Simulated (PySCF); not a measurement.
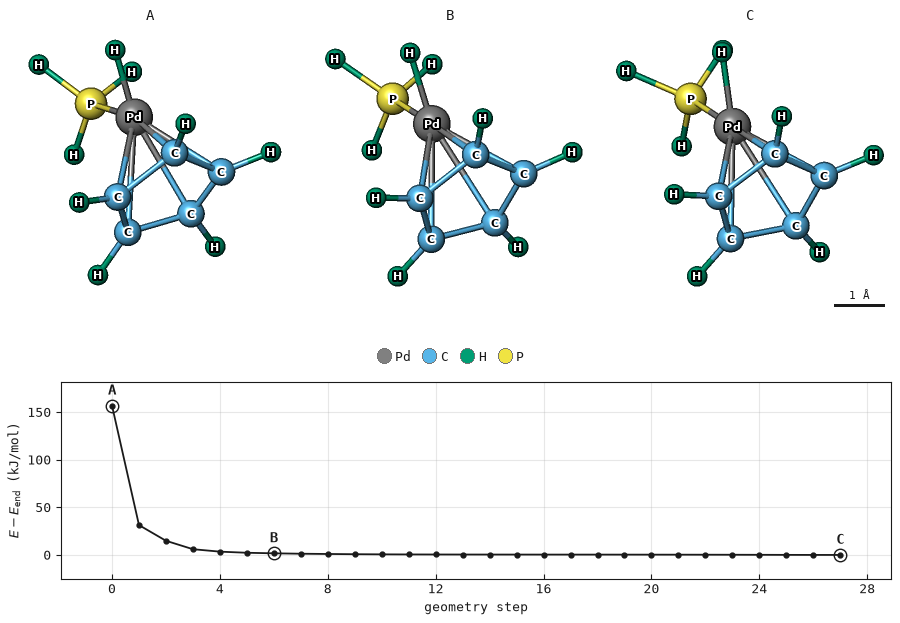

Frames of a relaxation of C5H9PPd, marked on the history of the run. Style: ball-and-stick. Shown from a free direction.

The start comes from GFN2-xTB. Its atoms were then displaced at random by about 0.03 Å.

Computed with PBE0-D3(BJ)/def2-SVP geometry optimisation, gas phase in PySCF 2.14.0, density-fitted response routines. 

**What happens along the run?**

After 27 geometry steps the energy has fallen by 156.8 kJ/mol. The atom that moves furthest after the best rigid fit is an H atom (0.50 Å). By element the largest moves are H 0.50 Å, C 0.28 Å, Pd 0.26 Å, P 0.11 Å. Some distances before and after: C–Pd 2.078 → 2.237 Å, P–Pd 2.356 → 2.201 Å, C–Pd 2.217 → 2.363 Å, C–C 1.264 → 1.405 Å. Among the angles between lasting bonds that change: Pd–C–H 137.9° → 124.4°, C–C–H 136.4° → 126.8°, Pd–C–H 130.7° → 121.5°. The run took 15 min on 1 thread of Intel(R) Xeon(R) Processor @ 2.50GHz (shared host). From step 0 to 6: an H atom moves most (0.31 Å), energy −155.1 kJ/mol. From step 6 to 27: an H atom moves most (0.38 Å), energy −1.71 kJ/mol.
